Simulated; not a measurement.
**Geometry relaxation of BiSi$_{30}$C$_{32}$ (charge −1) (part 1 of 2)**

System: BiSi$_{30}$C$_{32}$ (defect cell, 63 atoms in the cell, total charge −1).
Method: DFT, PBEsol, PAW, plane waves.

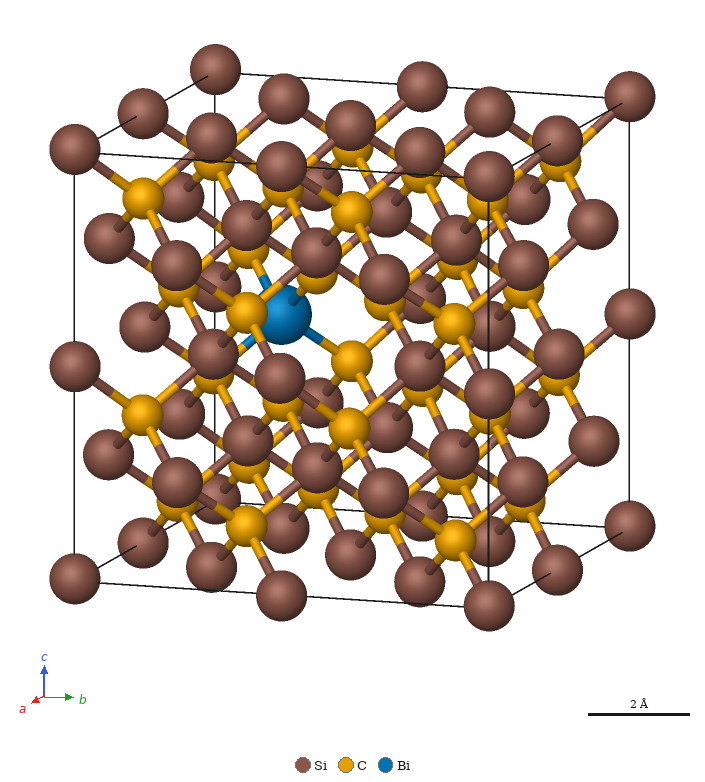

Figure 1. The starting structure (ball-and-stick view of the cell of the calculation, seen slightly off an axis). An atom can appear more than once, as a periodic image.

### Input file
```yaml
crystal:
  lattice:
    - [8.713706, 0.000000, 0.000000]
    - [0.000000, 8.713706, 0.000000]
    - [0.000000, 0.000000, 8.713706]
  atoms:
    - { symbol: Si, position: [0.993899, 0.999640, 0.004786] }
    - { symbol: Si, position: [0.996734, 0.001205, 0.499452] }
    - { symbol: Si, position: [0.001026, 0.501145, 0.997809] }
    - { symbol: Si, position: [0.999214, 0.496271, 0.504104] }
    - { symbol: Si, position: [0.500980, 0.997175, 0.996148] }
    - { symbol: Si, position: [0.495219, 0.999113, 0.498326] }
    - { symbol: Si, position: [0.501953, 0.498162, 0.000381] }
    - { symbol: Si, position: [0.249351, 0.251581, 0.999880] }
    - { symbol: Si, position: [0.251642, 0.749031, 0.000935] }
    - { symbol: Si, position: [0.247588, 0.748309, 0.501502] }
    - { symbol: Si, position: [0.748717, 0.246448, 0.001585] }
    - { symbol: Si, position: [0.752410, 0.251722, 0.498872] }
    - { symbol: Si, position: [0.750017, 0.749249, 0.999762] }
    - { symbol: Si, position: [0.749045, 0.749430, 0.501771] }
    - { symbol: Si, position: [0.249218, 0.999800, 0.249853] }
    - { symbol: Si, position: [0.251717, 0.998487, 0.755345] }
    - { symbol: Si, position: [0.246970, 0.500649, 0.249474] }
    - { symbol: Si, position: [0.248055, 0.498962, 0.751445] }
    - { symbol: Si, position: [0.749184, 0.997834, 0.248049] }
    - { symbol: Si, position: [0.747626, 0.999127, 0.751590] }
    - { symbol: Si, position: [0.751799, 0.502602, 0.249925] }
    - { symbol: Si, position: [0.751835, 0.500767, 0.750708] }
    - { symbol: Si, position: [0.000174, 0.249506, 0.245729] }
    - { symbol: Si, position: [0.005499, 0.249328, 0.751949] }
    - { symbol: Si, position: [0.002841, 0.747763, 0.253191] }
    - { symbol: Si, position: [0.999928, 0.748550, 0.750653] }
    - { symbol: Si, position: [0.494133, 0.247601, 0.248659] }
    - { symbol: Si, position: [0.503474, 0.247414, 0.751944] }
    - { symbol: Si, position: [0.501126, 0.747768, 0.250399] }
    - { symbol: Si, position: [0.500241, 0.753026, 0.749218] }
    - { symbol: C, position: [0.127163, 0.126201, 0.121690] }
    - { symbol: C, position: [0.125953, 0.123969, 0.621511] }
    - { symbol: C, position: [0.123508, 0.627300, 0.125986] }
    - { symbol: C, position: [0.123433, 0.627201, 0.627414] }
    - { symbol: C, position: [0.627484, 0.123182, 0.125901] }
    - { symbol: C, position: [0.624727, 0.125820, 0.625033] }
    - { symbol: C, position: [0.623070, 0.622796, 0.127995] }
    - { symbol: C, position: [0.625247, 0.623016, 0.624346] }
    - { symbol: C, position: [0.375127, 0.377133, 0.124497] }
    - { symbol: C, position: [0.376046, 0.374014, 0.624736] }
    - { symbol: C, position: [0.372074, 0.874056, 0.126148] }
    - { symbol: C, position: [0.377738, 0.872864, 0.622385] }
    - { symbol: C, position: [0.872192, 0.372991, 0.128325] }
    - { symbol: C, position: [0.877495, 0.375688, 0.626307] }
    - { symbol: C, position: [0.871822, 0.877249, 0.126888] }
    - { symbol: C, position: [0.876893, 0.875900, 0.632046] }
    - { symbol: C, position: [0.373613, 0.123377, 0.375812] }
    - { symbol: C, position: [0.379521, 0.127077, 0.873906] }
    - { symbol: C, position: [0.373066, 0.628101, 0.378081] }
    - { symbol: C, position: [0.377926, 0.627286, 0.876229] }
    - { symbol: C, position: [0.878007, 0.123859, 0.371988] }
    - { symbol: C, position: [0.877935, 0.125575, 0.876901] }
    - { symbol: C, position: [0.882168, 0.624303, 0.373291] }
    - { symbol: C, position: [0.873242, 0.627047, 0.876352] }
    - { symbol: C, position: [0.127141, 0.374038, 0.373903] }
    - { symbol: C, position: [0.122246, 0.374156, 0.873134] }
    - { symbol: C, position: [0.122839, 0.872101, 0.372263] }
    - { symbol: C, position: [0.124550, 0.876179, 0.871068] }
    - { symbol: C, position: [0.623581, 0.377038, 0.374080] }
    - { symbol: C, position: [0.628557, 0.378505, 0.874150] }
    - { symbol: C, position: [0.622476, 0.875305, 0.375292] }
    - { symbol: C, position: [0.627501, 0.871808, 0.874200] }
    - { symbol: Bi, position: [0.252147, 0.246571, 0.498081] }
  symmetry: { detect: false }
kpoints:
  mp_grid: { grid: [1, 1, 1], shift: [0.25, 0.25, 0.25] }
hamiltonian:
  xc: pbesol
total_charge: -1
scf:
  occupations: { method: fermi_dirac, width: 0.01 }
relax:
  f_tol: 0.03
  max_steps: 80
  escape_saddle: false
  adjacent_minimum: "off"
output:
  forces: true
  eigenvalues: true
  populations: true
  charged_corrections: { epsilon: 9.7 }
```

Hardware: 1 × NVIDIA H100 80GB HBM3, 4 threads of AMD EPYC, 45 GiB of memory available, shared host.

Run as:
```bash
dft run in.yaml --threads 4 --pin off --max-ram 42750MiB --runs-dir r --events-out ev --progress --plain --backend cuda --devices 0, --max-vram 37GiB
```

### What the program printed
```
Pseudopotentials: kind: paw
Functional definition: PBEsol
  exchange = pbesol_x
  correlation = pbesol_c
Crystal: 63 atoms, lattice volume = 661.620 Å³
Basis set: ecut = 420 eV, 13037 PW (Γ), exchange–correlation on 120×120×120 points (8 copies of the dense FFT grid, shifted against one another)
Bands: 195, of which v1, the nominal top of the filled ones, is band 132 counted from 1 (131 counted from 0)
Symmetry: 1 space group operations
k-points: 1
Non-local potential: Si, projectors of the file, l = 0: 2, l = 1: 2, l = 2: 2
Non-local potential: C, projectors of the file, l = 0: 2, l = 1: 2, l = 2: 1
Non-local potential: Bi, projectors of the file, l = 0: 2, l = 1: 2, l = 2: 2, l = 3: 2
PAW form: soft (Blöchl's): semilocal exchange-correlation on the pseudo side does not see the compensation charge
PAW frozen core: Si, regenerated for the run's functional, and the local potential with it (the file was generated under x = pbe(κ = 0.804, μ = 0.2195149727645171), c = pbe(β = 0.06672455060314922))
PAW frozen core: C, regenerated for the run's functional, and the local potential with it (the file was generated under x = pbe(κ = 0.804, μ = 0.2195149727645171), c = pbe(β = 0.06672455060314922))
PAW frozen core: Bi, regenerated for the run's functional, and the local potential with it (the file was generated under x = pbe(κ = 0.804, μ = 0.2195149727645171), c = pbe(β = 0.06672455060314922))
PAW one-centre angular grid: Si, 110 points (default); XC on 64 Gauss nodes
PAW one-centre angular grid: C, 110 points (default); XC on 64 Gauss nodes
PAW one-centre angular grid: Bi, 590 points (default); XC on 64 Gauss nodes
Initial density: superposition of atomic densities (neutral atoms scaled as one to the charged cell's electrons: chi_scale 0, normalization atom), corrected by the library's trained network
Initial wavefunctions: pseudopotential atomic-orbital guess
Functional: x = pbesol(κ = 0.804, μ = 0.12345679012345678), c = pbesol(β = 0.046)
SCF iter   1: F=—  HF=-38768.841122 eV  |F-HF|=—  |Δ(HF+E_count)|=         —  Δρ=1.65e-2  dr2=3.31e0  ethr=1.77e-3  ⟨swp⟩=6.0  Hψ=905  notcnv=0  defer=48
preconditioner: auto → Resta (q_TF=auto, 2.341 Å⁻¹)  ε∞=4.9  [insulator: Δε(μ)=0.144 eV  Ē_g=11.708 eV  σ=0.010 eV  W_gap=1.00  n_scr=146 (ndim 8)  ℏωp=23.0 eV  f_vac=0.000  D(μ)=0.30/eV (n_scr^D=0)  ε∞_Penn≈4.9]
SCF iter   2: F=—  HF=-38768.622028 eV  |F-HF|=—  |Δ(HF+E_count)|=   2.19e-1  Δρ=2.15e-2  dr2=5.82e0  ethr=1.25e-3  ⟨swp⟩=2.0  Hψ=228  notcnv=0  defer=56
SCF iter   3: F=—  HF=-38768.407766 eV  |F-HF|=—  |Δ(HF+E_count)|=   2.14e-1  Δρ=1.13e-2  dr2=1.82e0  ethr=1.25e-3  ⟨swp⟩=2.0  Hψ=142  notcnv=0  defer=56
SCF iter   4: F=—  HF=-38768.373341 eV  |F-HF|=—  |Δ(HF+E_count)|=   3.44e-2  Δρ=2.05e-2  dr2=6.13e0  ethr=6.90e-4  ⟨swp⟩=1.0  Hψ=139  notcnv=0  defer=56  recentre
SCF iter   5: F=—  HF=-38768.323244 eV  |F-HF|=—  |Δ(HF+E_count)|=   5.01e-2  Δρ=9.01e-3  dr2=1.18e0  ethr=6.90e-4  ⟨swp⟩=1.0  Hψ=139  notcnv=0  defer=56
SCF iter   6: F=—  HF=-38768.313881 eV  |F-HF|=—  |Δ(HF+E_count)|=   9.36e-3  Δρ=1.78e-2  dr2=4.65e0  ethr=4.48e-4  ⟨swp⟩=1.0  Hψ=139  notcnv=0  defer=56  recentre
SCF iter   7: F=—  HF=-38768.285004 eV  |F-HF|=—  |Δ(HF+E_count)|=   2.89e-2  Δρ=6.55e-3  dr2=6.14e-1  ethr=4.48e-4  ⟨swp⟩=1.0  Hψ=225  notcnv=0  defer=56
SCF iter   8: F=—  HF=-38768.284798 eV  |F-HF|=—  |Δ(HF+E_count)|=   2.06e-4  Δρ=4.66e-3  dr2=3.47e-1  ethr=2.32e-4  ⟨swp⟩=1.0  Hψ=139  notcnv=0  defer=56
SCF iter   9: F=—  HF=-38768.285116 eV  |F-HF|=—  |Δ(HF+E_count)|=   3.18e-4  Δρ=5.21e-3  dr2=4.18e-1  ethr=1.31e-4  ⟨swp⟩=1.0  Hψ=139  notcnv=0  defer=56
SCF iter  10: F=—  HF=-38768.280303 eV  |F-HF|=—  |Δ(HF+E_count)|=   4.81e-3  Δρ=5.97e-3  dr2=5.21e-1  ethr=1.31e-4  ⟨swp⟩=1.0  Hψ=139  notcnv=0  defer=56
SCF iter  11: F=—  HF=-38768.272216 eV  |F-HF|=—  |Δ(HF+E_count)|=   8.09e-3  Δρ=4.64e-3  dr2=3.23e-1  ethr=1.31e-4  ⟨swp⟩=1.0  Hψ=139  notcnv=0  defer=56
SCF iter  12: F=—  HF=-38768.265072 eV  |F-HF|=—  |Δ(HF+E_count)|=   7.14e-3  Δρ=2.34e-3  dr2=8.90e-2  ethr=1.22e-4  ⟨swp⟩=1.0  Hψ=139  notcnv=0  defer=56
SCF iter  13: F=—  HF=-38768.265058 eV  |F-HF|=—  |Δ(HF+E_count)|=   1.49e-5  Δρ=4.49e-3  dr2=3.01e-1  ethr=3.37e-5  ⟨swp⟩=2.0  Hψ=146  notcnv=0  defer=56  recentre
SCF iter  14: F=—  HF=-38768.264453 eV  |F-HF|=—  |Δ(HF+E_count)|=   6.05e-4  Δρ=3.10e-3  dr2=1.49e-1  ethr=3.37e-5  ⟨swp⟩=2.0  Hψ=140  notcnv=0  defer=56
SCF iter  15: F=—  HF=-38768.263128 eV  |F-HF|=—  |Δ(HF+E_count)|=   1.32e-3  Δρ=2.90e-3  dr2=1.30e-1  ethr=3.37e-5  ⟨swp⟩=1.0  Hψ=139  notcnv=0  defer=56
SCF iter  16: F=—  HF=-38768.260602 eV  |F-HF|=—  |Δ(HF+E_count)|=   2.53e-3  Δρ=1.81e-3  dr2=5.05e-2  ethr=3.37e-5  ⟨swp⟩=2.0  Hψ=140  notcnv=0  defer=56
SCF iter  17: F=—  HF=-38768.258904 eV  |F-HF|=—  |Δ(HF+E_count)|=   1.70e-3  Δρ=1.54e-4  dr2=3.64e-4  ethr=1.91e-5  ⟨swp⟩=2.0  Hψ=140  notcnv=0  defer=56
SCF iter  18: F=—  HF=-38768.267110 eV  |F-HF|=—  |Δ(HF+E_count)|=   8.21e-3  Δρ=8.72e-5  dr2=1.30e-4  ethr=1.38e-7  ⟨swp⟩=2.0  Hψ=140  notcnv=0  defer=56
SCF iter  19: F=—  HF=-38768.267113 eV  |F-HF|=—  |Δ(HF+E_count)|=   3.23e-6  Δρ=1.68e-4  dr2=4.34e-4  ethr=4.93e-8  ⟨swp⟩=1.0  Hψ=195  notcnv=0  defer=56  recentre
SCF iter  20: F=—  HF=-38768.267108 eV  |F-HF|=—  |Δ(HF+E_count)|=   4.86e-6  Δρ=5.91e-5  dr2=5.68e-5  ethr=4.93e-8  ⟨swp⟩=1.0  Hψ=139  notcnv=0  defer=56
relax step   1: F+E_penalty+E_count = -38768.26710248 eV  Δ(F+E_penalty+E_count) = +0.000e0 eV  max|allowed force component| = 6.107e0 eV/Å  Δτ_max = 0.0000 Å  (22 SCF iters, dr2 threshold 2.25e-5 eV, accepted)
Initial density: handed on by an earlier stage of this run
Initial wavefunctions: those handed on with the density
preconditioner: auto → Resta (q_TF=auto, 2.341 Å⁻¹)  ε∞=4.8  [insulator: Δε(μ)=0.151 eV  Ē_g=11.764 eV  σ=0.010 eV  W_gap=1.00  n_scr=146 (ndim 8)  ℏωp=23.0 eV  f_vac=0.000  D(μ)=0.21/eV (n_scr^D=0)  ε∞_Penn≈4.8]
relax step   2: F+E_penalty+E_count = -38773.23908062 eV  Δ(F+E_penalty+E_count) = -4.972e0 eV  max|allowed force component| = 2.170e0 eV/Å  Δτ_max = 0.1976 Å  (14 SCF iters, dr2 threshold 1.00e-4 eV, accepted)
preconditioner: auto → Resta (q_TF=auto, 2.341 Å⁻¹)  ε∞=4.8  [insulator: Δε(μ)=0.121 eV  Ē_g=11.761 eV  σ=0.010 eV  W_gap=1.00  n_scr=146 (ndim 8)  ℏωp=23.0 eV  f_vac=0.000  D(μ)=0.92/eV (n_scr^D=0)  ε∞_Penn≈4.8]
relax step   3: F+E_penalty+E_count = -38774.13501088 eV  Δ(F+E_penalty+E_count) = -8.959e-1 eV  max|allowed force component| = 7.287e-1 eV/Å  Δτ_max = 0.2000 Å  (12 SCF iters, dr2 threshold 1.00e-4 eV, accepted)
preconditioner: auto → Resta (q_TF=auto, 2.341 Å⁻¹)  ε∞=4.8  [insulator: Δε(μ)=0.074 eV  Ē_g=11.764 eV  σ=0.010 eV  W_gap=0.95  n_scr=146 (ndim 8)  ℏωp=23.0 eV  f_vac=0.000  D(μ)=9.34/eV (n_scr^D=32)  ε∞_Penn≈4.8]
relax step   4: F+E_penalty+E_count = -38774.25785942 eV  Δ(F+E_penalty+E_count) = -1.228e-1 eV  max|allowed force component| = 2.450e-1 eV/Å  Δτ_max = 0.0522 Å  (9 SCF iters, dr2 threshold 5.99e-5 eV, accepted)
preconditioner: auto → Resta (q_TF=auto, 2.341 Å⁻¹)  ε∞=4.8  [insulator: Δε(μ)=0.073 eV  Ē_g=11.752 eV  σ=0.010 eV  W_gap=0.95  n_scr=146 (ndim 8)  ℏωp=23.0 eV  f_vac=0.000  D(μ)=9.91/eV (n_scr^D=56)  ε∞_Penn≈4.8]
relax step   5: F+E_penalty+E_count = -38774.24630958 eV  Δ(F+E_penalty+E_count) = +1.155e-2 eV  max|allowed force component| = 2.742e-1 eV/Å  Δτ_max = 0.0913 Å  (13 SCF iters, dr2 threshold 6.77e-6 eV, rejected (line search))
preconditioner: auto → Resta (q_TF=auto, 2.341 Å⁻¹)  ε∞=4.8  [insulator: Δε(μ)=0.039 eV  Ē_g=11.754 eV  σ=0.010 eV  W_gap=0.75  n_scr=146 (ndim 8)  ℏωp=23.0 eV  f_vac=0.000  D(μ)=44.38/eV (n_scr^D=460)  ε∞_Penn≈4.8]
relax step   6: F+E_penalty+E_count = -38774.27450525 eV  Δ(F+E_penalty+E_count) = -1.665e-2 eV  max|allowed force component| = 3.633e-2 eV/Å  Δτ_max = 0.0453 Å  (12 SCF iters, accepted)
preconditioner: auto → Kerker (q_TF=auto, 2.341 Å⁻¹)  [metal: Δε(μ)=0.018 eV  Ē_g=11.750 eV  σ=0.010 eV  W_gap=0.43  n_scr=146 (ndim 8)  ℏωp=23.0 eV  f_vac=0.000  D(μ)=81.65/eV (n_scr^D=1188)]
preconditioner: auto → Resta (q_TF=auto, 2.341 Å⁻¹)  ε∞=4.8  [insulator: Δε(μ)=0.027 eV  Ē_g=11.751 eV  σ=0.010 eV  W_gap=0.59  n_scr=146 (ndim 8)  ℏωp=23.0 eV  f_vac=0.000  D(μ)=65.60/eV (n_scr^D=846)  ε∞_Penn≈4.8]
SCF iter   6: F=—  HF=-38774.274711 eV  |F-HF|=—  |Δ(HF+E_count)|=   8.99e-4  Δρ=7.94e-5  dr2=1.11e-4  ethr=1.88e-7  ⟨swp⟩=1.0  Hψ=137  notcnv=0  defer=58
SCF iter   7: F=—  HF=-38774.275557 eV  |F-HF|=—  |Δ(HF+E_count)|=   8.46e-4  Δρ=7.46e-5  dr2=9.65e-5  ethr=4.20e-8  ⟨swp⟩=1.0  Hψ=137  notcnv=0  defer=58
SCF iter   8: F=—  HF=-38774.274859 eV  |F-HF|=—  |Δ(HF+E_count)|=   6.98e-4  Δρ=1.68e-5  dr2=4.78e-6  ethr=3.66e-8  ⟨swp⟩=1.0  Hψ=137  notcnv=0  defer=58
SCF iter   9: F=—  HF=-38774.274858 eV  |F-HF|=—  |Δ(HF+E_count)|=   9.82e-8  Δρ=3.22e-6  dr2=1.48e-7  ethr=1.81e-9  ⟨swp⟩=1.0  Hψ=137  notcnv=0  defer=58
SCF iter  10: F=-38774.274858 eV  HF=-38774.274858 eV  |F-HF|=2.79e-8  |Δ(HF+E_count)|=   3.09e-9  Δρ=1.44e-6  dr2=3.21e-8  ethr=3.79e-11  ⟨swp⟩=10.0  Hψ=956  notcnv=0
SCF 7 converged in 10 iterations: F = -38774.274858 eV  dr2 = 3.21e-8
  greatest PAW one-centre occupation: 0.988 electrons in one spin orbital (limit 2), on the Bi atom at site 62 (counted from 0), in its partial waves of l = 2
relax step   7: F+E_penalty+E_count = -38774.27485841 eV  Δ(F+E_penalty+E_count) = -3.532e-4 eV  max|allowed force component| = 3.154e-2 eV/Å  Δτ_max = 0.0072 Å  (10 SCF iters, accepted)
SCF iter   1: F=—  HF=-38774.277306 eV  |F-HF|=—  |Δ(HF+E_count)|=         —  Δρ=2.42e-3  dr2=8.93e-2  ethr=4.57e-4  ⟨swp⟩=1.0  Hψ=233  notcnv=0  defer=3
preconditioner: auto → Kerker (q_TF=auto, 2.341 Å⁻¹)  [metal: Δε(μ)=0.010 eV  Ē_g=11.750 eV  σ=0.010 eV  W_gap=0.26  n_scr=146 (ndim 8)  ℏωp=23.0 eV  f_vac=0.000  D(μ)=93.44/eV (n_scr^D=1418)]
SCF iter   2: F=—  HF=-38774.277812 eV  |F-HF|=—  |Δ(HF+E_count)|=   5.06e-4  Δρ=3.56e-3  dr2=1.69e-1  ethr=3.38e-5  ⟨swp⟩=1.0  Hψ=225  notcnv=0  defer=58
SCF iter   3: F=—  HF=-38774.274989 eV  |F-HF|=—  |Δ(HF+E_count)|=   2.82e-3  Δρ=8.04e-4  dr2=1.06e-2  ethr=3.38e-5  ⟨swp⟩=1.0  Hψ=137  notcnv=0  defer=58
SCF iter   4: F=—  HF=-38774.273968 eV  |F-HF|=—  |Δ(HF+E_count)|=   1.02e-3  Δρ=3.11e-4  dr2=1.67e-3  ethr=4.03e-6  ⟨swp⟩=1.0  Hψ=137  notcnv=0  defer=58
SCF iter   5: F=—  HF=-38774.272965 eV  |F-HF|=—  |Δ(HF+E_count)|=   1.00e-3  Δρ=2.81e-4  dr2=1.42e-3  ethr=6.31e-7  ⟨swp⟩=1.0  Hψ=137  notcnv=0  defer=58
SCF iter   6: F=—  HF=-38774.272059 eV  |F-HF|=—  |Δ(HF+E_count)|=   9.06e-4  Δρ=6.35e-5  dr2=5.74e-5  ethr=5.39e-7  ⟨swp⟩=1.0  Hψ=137  notcnv=0  defer=58
SCF iter   7: F=—  HF=-38774.275018 eV  |F-HF|=—  |Δ(HF+E_count)|=   2.96e-3  Δρ=8.91e-5  dr2=1.37e-4  ethr=2.17e-8  ⟨swp⟩=2.0  Hψ=142  notcnv=0  defer=58
SCF iter   8: F=—  HF=-38774.275017 eV  |F-HF|=—  |Δ(HF+E_count)|=   1.57e-6  Δρ=2.86e-5  dr2=1.51e-5  ethr=2.17e-8  ⟨swp⟩=1.0  Hψ=137  notcnv=0  defer=58
SCF iter   9: F=—  HF=-38774.275016 eV  |F-HF|=—  |Δ(HF+E_count)|=   3.05e-7  Δρ=6.73e-6  dr2=8.25e-7  ethr=5.73e-9  ⟨swp⟩=1.0  Hψ=137  notcnv=0  defer=58
SCF iter  10: F=—  HF=-38774.275016 eV  |F-HF|=—  |Δ(HF+E_count)|=   3.48e-8  Δρ=2.89e-6  dr2=1.60e-7  ethr=3.12e-10  ⟨swp⟩=2.0  Hψ=193  notcnv=0  defer=58
SCF iter  11: F=-38774.275016 eV  HF=-38774.275016 eV  |F-HF|=2.22e-8  |Δ(HF+E_count)|=   5.38e-9  Δρ=1.16e-6  dr2=2.50e-8  ethr=3.79e-11  ⟨swp⟩=11.0  Hψ=808  notcnv=0
SCF 8 converged in 11 iterations: F = -38774.275016 eV  dr2 = 2.50e-8
relax step   8: F+E_penalty+E_count = -38774.27501634 eV  Δ(F+E_penalty+E_count) = -1.579e-4 eV  max|allowed force component| = 1.795e-2 eV/Å  Δτ_max = 0.0041 Å  (11 SCF iters, accepted)
```

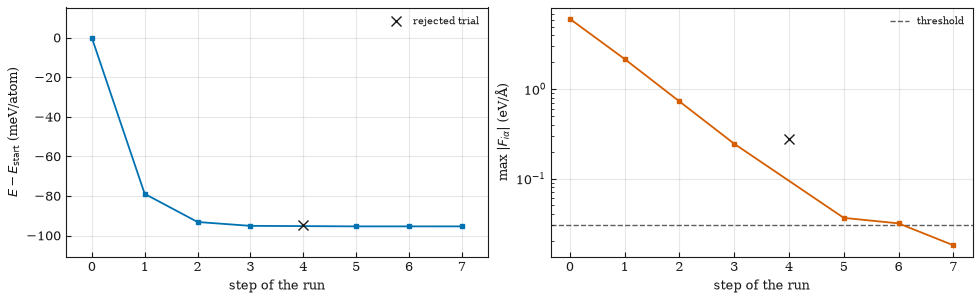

Figure 2. Progress of the relaxation, step by step (the first geometry is step 0 here and step 1 in the log).

Timing: the PBEsol relaxation behind this (63 atoms in its input) needed 12 s on one NVIDIA H100 GPU, with 4 threads of AMD EPYC 7R13. The machine was shared with other jobs. The program was a development build.
